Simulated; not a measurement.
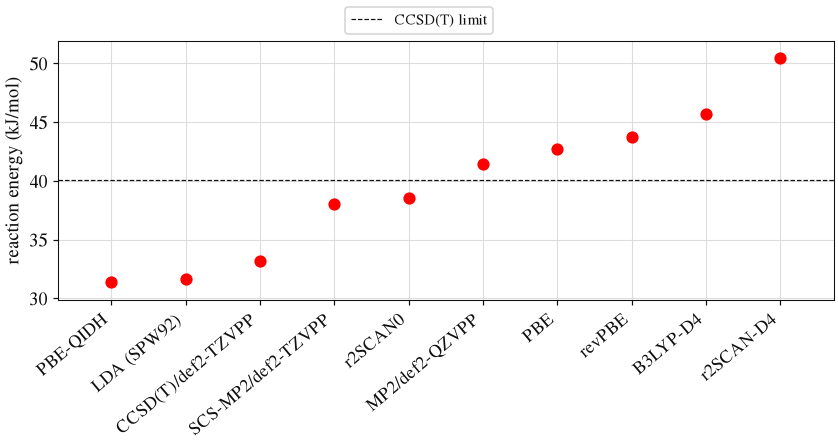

Electronic reaction energy of CH₄ClFSSn (C[S][SnH]([F])[Cl]) + H₂ ([H][H]) → CH₅ClSSn (C[S][SnH2][Cl]) + HF (F) (SMILES in brackets) at several levels (functionals in def2-TZVPP unless a basis is named), isolated molecules at PBE0-D4 triple-zeta geometries, minima by their frequencies, no zero-point or thermal terms. The line is frozen-core CCSD(T) at the basis limit (MP2 extrapolated from triple and quadruple zeta, plus CCSD(T) less MP2 in a smaller set). PBE-QIDH holds a correlation term that converges slowly with the basis, so part of the distance to the limit is basis error. No dispersion term is added to PBE-QIDH, r2SCAN0, PBE and revPBE. The distance of CCSD(T)/def2-TZVPP, SCS-MP2/def2-TZVPP and MP2/def2-QZVPP to the limit includes basis error. Core potentials past Kr. The limit lies 6.9 kJ/mol from CCSD(T)/def2-TZVPP, so the line itself is uncertain by a part of that.

Question: What range do the values span, the line included?

Answer: From 31.4 kJ/mol (PBE-QIDH) to 50.4 kJ/mol (r2SCAN-D4).

Question: What do zero-point energy and temperature add?

Answer: Zero-point change 10.9 kJ/mol; at 298.15 K and 1 bar the CCSD(T) limit plus thermal terms gives an enthalpy of reaction of 48.4 and a free energy of 42.6 kJ/mol (harmonic PBE0-D4 modes, ideal gas).

Known limits of this run: outer-core shells are correlated without core-valence functions, which makes the correlated values less sure; spin-orbit coupling is left out, and with Sn it can shift these values; one conformer of each flexible molecule.
